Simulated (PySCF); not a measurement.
**C₇H₁₁ClN₂: NMR shifts in solvents**

Aim: compute the NMR shifts of C₇H₁₁ClN₂ (`CCCc1cc(Cl)n(C)n1`), and see what a dielectric continuum does where one was used.

Programs: PySCF 2.14.0, with density-fitted response routines of our own. Each step states its level of theory. These are calculated values for one molecule, in the gas phase or a continuum, unless marked as measured. Atoms count from 0, in the outputs and in this text.

### Step 1. Starting geometry

21 atoms, charge 0, multiplicity 1; geometry from: GFN2-xTB. The atoms were then displaced at random by about 0.01 Å, so the start is not that level's minimum.

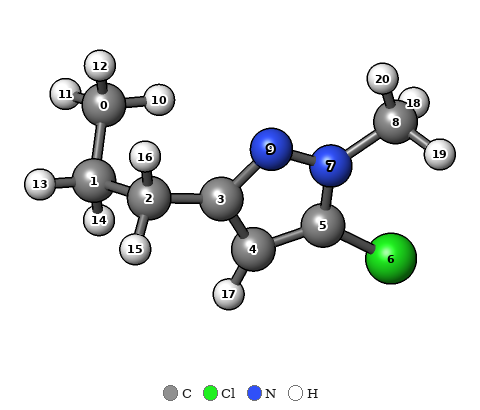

The starting geometry (carbon grey, chlorine green, nitrogen blue, hydrogen white), atoms numbered.

### Step 2. Relaxing the molecule at PBE0-D3(BJ)/def2-SVP

Job settings and geometry (Å):

```
{"job": {"xc": "PBE0", "basis": "def2-SVP", "d3": "d3bj", "grid": 1, "shake": 0.01, "kind": "geom"}, "charge": 0, "multiplicity": 1}
C      2.468420    -0.309070     1.019320
C      2.387010     0.382630    -0.352900
C      1.142800     1.290240    -0.496720
C     -0.070740     0.515160    -0.420920
C     -0.587660    -0.438730    -1.353720
C     -1.774010    -0.860860    -0.796620
Cl    -2.901090    -2.010670    -1.351390
N     -1.934740    -0.202880     0.366940
C     -3.048260    -0.319890     1.307610
N     -0.942640     0.625370     0.611090
H      1.548440    -0.888590     1.185460
H      3.327130    -0.926450     1.098560
H      2.469510     0.474440     1.793290
H      3.275500     0.990830    -0.493260
H      2.361130    -0.386960    -1.130700
H      1.207250     1.832610    -1.437440
H      1.156870     2.039740     0.314320
H     -0.150400    -0.737430    -2.259280
H     -3.157360    -1.365970     1.625120
H     -4.002520     0.000340     0.820940
H     -2.845800     0.318410     2.127990
```

Run with:

```console
OMP_NUM_THREADS=1 python probes_run.py task.json out
```

This one command runs all jobs of the session in turn.

Output:

```text
step   0  E = -842.05010243  max force = 0.060583
step   1  E = -842.05819209  max force = 0.007804
step   2  E = -842.05860476  max force = 0.004438
step   3  E = -842.05866711  max force = 0.001678
step   4  E = -842.05870378  max force = 0.000651
step   5  E = -842.05871464  max force = 0.000494
step   6  E = -842.05872131  max force = 0.000557
step   7  E = -842.05872248  max force = 0.000326
optimisation converged
```

Run time: 2.9 min. Hardware: 1 thread of Arm Neoverse V1, shared host; peak memory 0.91 GiB.

Step by step:

```
step  energy from step 0 (eV)  largest force component (eV/Å)
   0                   0.0000                          3.1153
   1                  -0.2201                          0.4013
   2                  -0.2314                          0.2282
   3                  -0.2331                          0.0863
   4                  -0.2341                          0.0335
   5                  -0.2344                          0.0254
   6                  -0.2345                          0.0286
   7                  -0.2346                          0.0168
```

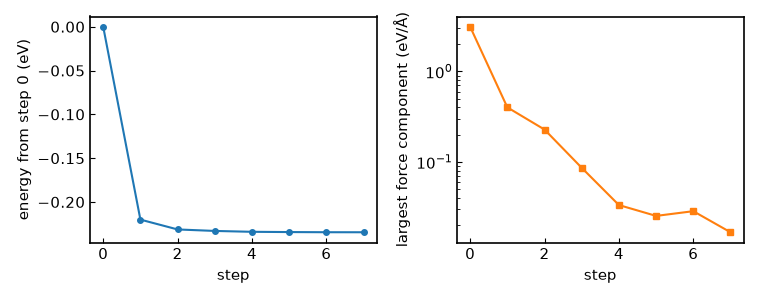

Energy and largest force along the relaxation.

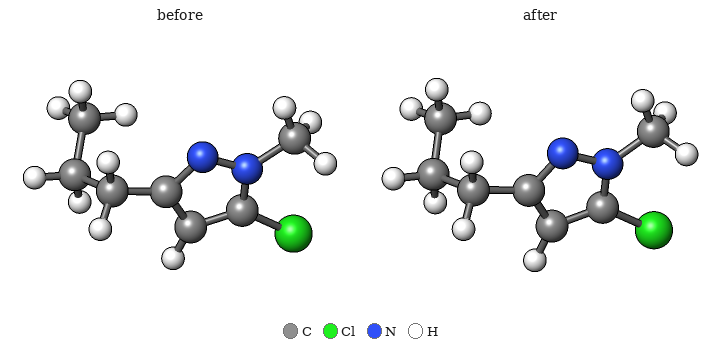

Before and after, at one scale.

Distances of close pairs at the start and the end, largest changes first:

```
  bond  before (Å)  after (Å)  change (Å)
 C2–C3       1.442      1.494      +0.052
C0–H11       1.061      1.101      +0.040
C4–H17       1.049      1.087      +0.038
C8–H20       1.059      1.095      +0.036
 C3–N9       1.356      1.329      -0.026
 N7–C8       1.462      1.439      -0.023
 N7–N9       1.315      1.336      +0.021
 C0–C1       1.539      1.520      -0.019
```

The end geometry stands in the next job.

```csv
at the end point,value
point group (found at 0.08 Å tolerance),C1
"rotational constants (GHz, main isotopes)","2.210, 0.623, 0.555"
dipole moment (D),0.87
```

### Step 3. Nuclear shieldings: PBE0/pcSseg-1 in chloroform

Job settings and geometry (Å):

```
{"job": {"kind": "nmr", "xc": "PBE0", "basis": "pcSseg-1", "solvent": "chloroform", "pop": true}, "charge": 0, "multiplicity": 1}
C      2.502261    -0.163226     0.960727
C      2.360320     0.530701    -0.383737
C      1.069538     1.343687    -0.517299
C     -0.168073     0.510937    -0.433889
C     -0.654354    -0.423438    -1.380583
C     -1.791161    -0.930703    -0.784819
Cl    -2.913259    -2.096102    -1.331520
N     -1.934398    -0.324677     0.418209
C     -2.975188    -0.529693     1.390406
N     -0.950732     0.551908     0.639760
H      1.660898    -0.848551     1.146560
H      3.433416    -0.747523     1.015577
H      2.513589     0.567366     1.785375
H      3.218608     1.203151    -0.551603
H      2.399732    -0.217566    -1.194782
H      1.078373     1.888735    -1.475475
H      1.017085     2.099266     0.282405
H     -0.248798    -0.689772    -2.352791
H     -2.974894    -1.567128     1.756840
H     -3.963363    -0.305478     0.962376
H     -2.770989     0.153303     2.222084
```

Level: GIAO PBE0/pcSseg-1 NMR shielding, non-relativistic, IEF-PCM chloroform.

Output:

```text
coarse grid: 18176 points
cycle   1  E = -842.2708376315  dE =  1.561e+00  |g| = 5.170e-01  |ddm| = 4.238e+00
cycle   2  E = -842.1958789568  dE =  7.496e-02  |g| = 7.838e-01  |ddm| = 1.079e+00
cycle   3  E = -842.3353328967  dE = -1.395e-01  |g| = 1.128e-01  |ddm| = 6.817e-01
cycle   4  E = -842.3378915133  dE = -2.559e-03  |g| = 4.310e-02  |ddm| = 1.180e-01
cycle   5  E = -842.3383110823  dE = -4.196e-04  |g| = 8.687e-03  |ddm| = 3.824e-02
cycle   6  E = -842.3383248806  dE = -1.380e-05  |g| = 3.844e-03  |ddm| = 9.708e-03
cycle   7  E = -842.3383278282  dE = -2.948e-06  |g| = 1.304e-03  |ddm| = 3.812e-03
final grid: 171280 points
cycle   8  E = -842.3937707094  dE = -4.975e-05  |g| = 8.291e-03  |ddm| = 4.098e-02
cycle   9  E = -842.3937675329  dE =  3.177e-06  |g| = 8.929e-03  |ddm| = 1.543e-02
cycle  10  E = -842.3937879900  dE = -2.046e-05  |g| = 1.093e-03  |ddm| = 8.121e-03
cycle  11  E = -842.3937881827  dE = -1.927e-07  |g| = 4.314e-04  |ddm| = 1.151e-03
cycle  12  E = -842.3937882216  dE = -3.894e-08  |g| = 1.077e-04  |ddm| = 4.404e-04
cycle  13  E = -842.3937882241  dE = -2.441e-09  |g| = 2.948e-05  |ddm| = 1.114e-04
cycle  14  E = -842.3937882242  dE = -1.660e-10  |g| = 1.174e-05  |ddm| = 2.681e-05
converged SCF energy = -842.3937882242

GIAO shielding tensors (ppm)
atom      isotropic    diamagn.    paramagn.     s11        s22        s33       span
  0 C      171.036     247.823     -76.787    159.156    170.170    183.781     24.625
  1 C      158.257     246.746     -88.489    150.708    155.067    168.996     18.287
  2 C      151.964     245.758     -93.794    138.962    153.620    163.310     24.347
  3 C       29.056     255.807    -226.751    -43.613      2.371    128.410    172.023
  4 C       75.849     255.126    -179.277      7.260     73.064    147.222    139.962
  5 C       48.383     253.909    -205.526    -26.872     75.064     96.959    123.831
  6 Cl     778.193    1145.771    -367.578    565.997    784.991    983.590    417.592
  7 N       42.669     337.263    -294.594    -63.702     75.470    116.239    179.941
  8 C      147.198     242.195     -94.997    127.445    129.610    184.540     57.094
  9 N      -72.461     328.214    -400.675   -255.587    -81.799    120.003    375.590
 10 H       30.673      32.005      -1.332     25.260     32.117     34.642      9.382
 11 H       30.345      27.739       2.606     25.694     27.305     38.037     12.343
 12 H       30.624      29.696       0.928     26.899     28.135     36.837      9.938
 13 H       29.653      28.447       1.206     24.734     27.692     36.533     11.799
 14 H       29.867      30.963      -1.096     25.439     29.010     35.151      9.713
 15 H       28.461      29.893      -1.432     23.927     27.251     34.206     10.279
 16 H       29.046      30.975      -1.929     24.832     28.381     33.925      9.092
 17 H       24.966      32.679      -7.713     21.377     25.396     28.125      6.748
 18 H       27.636      27.322       0.313     23.190     25.957     33.759     10.568
 19 H       27.643      26.244       1.398     22.828     26.224     33.876     11.047
 20 H       27.267      28.378      -1.111     22.004     27.021     32.776     10.772
```

It took 47 s on 1 thread of Arm Neoverse V1, shared host; peak memory 1.4 GiB.

Shifts follow as δ = σ(reference) − σ, with reference shieldings (ppm) from runs at the same level and on the same kind of geometry: ¹H TMS 31.25, ¹³C TMS 185.2, ¹⁵N NH3 267.8. The references are single molecules in the same continuum, so shifts against H2O, NH3, PH3, H3PO4 or CFCl3 are not on the usual liquid scales and can be off by tens of ppm. Atoms listed in one row are averaged.

```csv
atoms,environment,σ (ppm),δ (ppm)
C3,substituted aromatic carbon next to a ring nitrogen,29.1,156.1
C5,aromatic carbon bearing chlorine,48.4,136.8
C4,aromatic CH,75.8,109.3
C8,methyl carbon bonded to N,147.2,38.0
C2,sp3 CH2 on an aromatic ring,152.0,33.2
C1,sp3 CH2,158.3,26.9
C0,methyl carbon,171.0,14.1
H17,hydrogen on an aromatic CH,24.97,6.28
"H18, H19, H20",hydrogen on a methyl carbon bonded to N,27.52,3.73
"H15, H16",hydrogen on an sp3 CH2 on an aromatic ring,28.75,2.49
"H13, H14",hydrogen on an sp3 CH2,29.76,1.49
"H10, H11, H12",hydrogen on a methyl carbon,30.55,0.70
Cl6,chlorine bonded to C,778,–
N9,pyridine-type nitrogen of an azole,-72.5,340.3
N7,pyrrole-type ring nitrogen,42.7,225.1
```

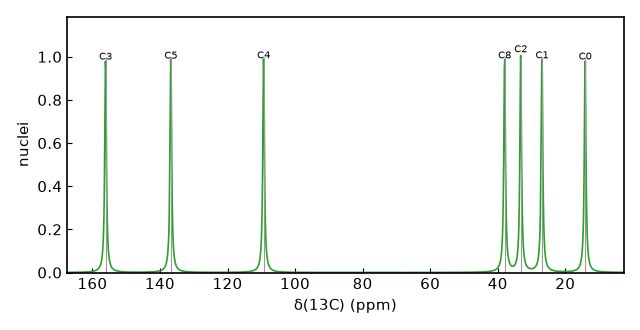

¹³C lines at the computed shifts, without couplings. Lines are broadened to a width of 0.57 ppm (Lorentzian).

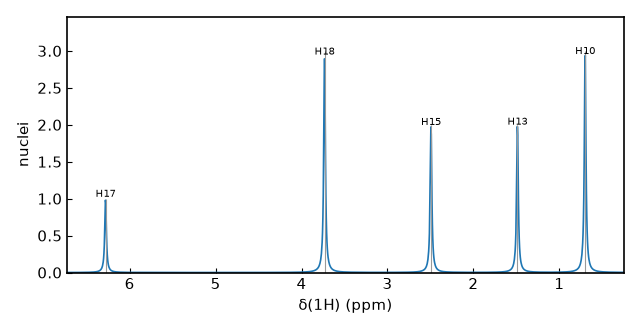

¹H lines at the computed shifts, without couplings. Lines are broadened to a width of 0.02 ppm (Lorentzian).

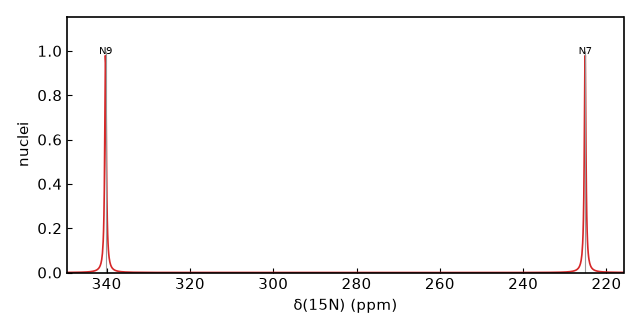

¹⁵N lines at the computed shifts, without couplings. Lines are broadened to a width of 0.46 ppm (Lorentzian).

The run also stored atomic charges by several schemes (e):

| atoms | Mulliken | IAO | Hirshfeld | ESP fit |
| --- | --- | --- | --- | --- |
| C0 | -0.29 | -0.41 | -0.12 | -0.44 |
| C1 | -0.28 | -0.24 | -0.06 | 0.28 |
| C2 | -0.11 | -0.27 | -0.07 | -0.39 |
| C3 | 0.08 | 0.09 | 0.03 | 0.43 |
| C4 | -0.25 | -0.27 | -0.11 | -0.35 |
| C5 | 0.33 | 0.02 | 0.03 | -0.19 |
| Cl6 | -0.08 | 0.00 | 0.00 | -0.01 |
| N7 | -0.48 | 0.03 | 0.03 | 0.55 |
| C8 | -0.04 | -0.32 | -0.06 | -0.34 |
| N9 | -0.27 | -0.29 | -0.16 | -0.69 |

IAO charges:

C0 -0.41; C1 -0.24; C2 -0.27; C3 0.09; C4 -0.27; C5 0.02; Cl6 0.00; N7 0.03; C8 -0.32; N9 -0.29; H10 0.14; H11 0.14; H12 0.13; H13 0.13; H14 0.13; H15 0.15; H16 0.15; H17 0.17; H18 0.16; H19 0.16; H20 0.18

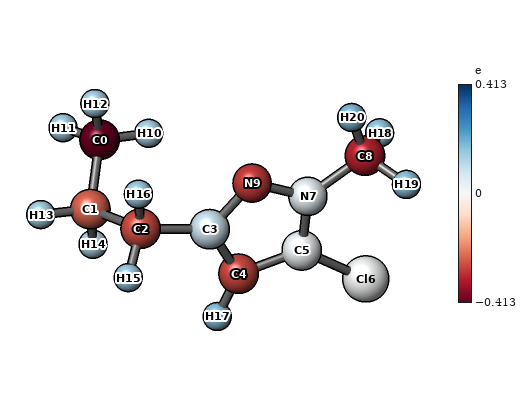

IAO charges, as colours on the atoms.

Mayer bond orders: C0–C1 1.05, C1–C2 1.04, C2–C3 1.04, C3–C4 1.28, C4–C5 1.38, C5–Cl6 1.03, C5–N7 1.10, N7–C8 0.90, N7–N9 1.20, N9–C3 1.48.

Ring of atoms C3, C4, C5, N7, N9: NICS(0) -12.4, NICS(1) -10.9, NICS(1)zz -26.6 ppm (means of both faces).

### Step 4. Nuclear shieldings: PBE0/pcSseg-1 in cyclohexane

Settings changed since step 3:

```diff
@@ -1,2 +1,2 @@
-{"job": {"kind": "nmr", "xc": "PBE0", "basis": "pcSseg-1", "solvent": "chloroform", "pop": true}, "charge": 0, "multiplicity": 1}
+{"job": {"kind": "nmr", "xc": "PBE0", "basis": "pcSseg-1", "solvent": "cyclohexane", "pop": false}, "charge": 0, "multiplicity": 1}
 C      2.502261    -0.163226     0.960727
```

With the program's defaults for keys left out, this is: GIAO PBE0/pcSseg-1 NMR shielding, non-relativistic, IEF-PCM cyclohexane.

Output:

```text
coarse grid: 18176 points
cycle   1  E = -842.2668906318  dE =  1.565e+00  |g| = 5.226e-01  |ddm| = 4.239e+00
cycle   2  E = -842.1828226986  dE =  8.407e-02  |g| = 8.122e-01  |ddm| = 1.122e+00
cycle   3  E = -842.3325373389  dE = -1.497e-01  |g| = 1.189e-01  |ddm| = 7.275e-01
cycle   4  E = -842.3354381404  dE = -2.901e-03  |g| = 4.416e-02  |ddm| = 1.273e-01
cycle   5  E = -842.3358799186  dE = -4.418e-04  |g| = 9.208e-03  |ddm| = 4.015e-02
cycle   6  E = -842.3358951455  dE = -1.523e-05  |g| = 4.215e-03  |ddm| = 1.047e-02
cycle   7  E = -842.3358986743  dE = -3.529e-06  |g| = 1.455e-03  |ddm| = 4.338e-03
final grid: 171280 points
cycle   8  E = -842.3913592715  dE = -4.926e-05  |g| = 8.383e-03  |ddm| = 4.093e-02
cycle   9  E = -842.3913549081  dE =  4.363e-06  |g| = 9.269e-03  |ddm| = 1.597e-02
cycle  10  E = -842.3913768489  dE = -2.194e-05  |g| = 1.273e-03  |ddm| = 8.684e-03
cycle  11  E = -842.3913771220  dE = -2.731e-07  |g| = 4.788e-04  |ddm| = 1.358e-03
cycle  12  E = -842.3913771712  dE = -4.920e-08  |g| = 1.154e-04  |ddm| = 5.095e-04
cycle  13  E = -842.3913771740  dE = -2.776e-09  |g| = 3.503e-05  |ddm| = 1.185e-04
cycle  14  E = -842.3913771742  dE = -2.151e-10  |g| = 1.376e-05  |ddm| = 3.112e-05
converged SCF energy = -842.3913771742

GIAO shielding tensors (ppm)
atom      isotropic    diamagn.    paramagn.     s11        s22        s33       span
  0 C      170.829     247.572     -76.743    158.973    170.050    183.464     24.491
  1 C      158.027     246.735     -88.708    150.578    154.845    168.657     18.079
  2 C      151.879     245.777     -93.898    139.042    153.489    163.106     24.064
  3 C       29.357     255.689    -226.331    -43.707      3.335    128.445    172.152
  4 C       75.934     255.336    -179.402      7.074     73.765    146.962    139.887
  5 C       48.904     253.811    -204.907    -26.361     75.954     97.119    123.480
  6 Cl     778.746    1145.762    -367.016    566.556    786.049    983.633    417.078
  7 N       44.012     337.313    -293.301    -63.192     79.070    116.159    179.351
  8 C      147.234     242.185     -94.950    127.579    130.020    184.104     56.524
  9 N      -75.970     327.567    -403.537   -264.709    -82.903    119.702    384.411
 10 H       30.623      31.907      -1.284     25.196     32.062     34.612      9.415
 11 H       30.381      27.750       2.631     25.742     27.358     38.043     12.301
 12 H       30.622      29.676       0.946     26.896     28.141     36.829      9.933
 13 H       29.689      28.503       1.187     24.794     27.742     36.532     11.737
 14 H       29.900      31.008      -1.108     25.491     29.063     35.147      9.655
 15 H       28.522      29.982      -1.459     23.998     27.333     34.236     10.238
 16 H       29.014      30.975      -1.960     24.818     28.332     33.894      9.076
 17 H       25.065      32.755      -7.690     21.518     25.426     28.250      6.733
 18 H       27.710      27.450       0.260     23.279     26.037     33.814     10.534
 19 H       27.714      26.366       1.348     22.914     26.300     33.927     11.013
 20 H       27.277      28.445      -1.169     22.047     27.033     32.750     10.703
```

It took 44 s on 1 thread of Arm Neoverse V1, shared host; peak memory 1.4 GiB.

This run: δ C3 155.5, C5 135.9, C4 108.9, C8 37.6, H17 6.19, H18 3.69 ppm (means over like atoms).

(Part 1 of 2 ends here.)
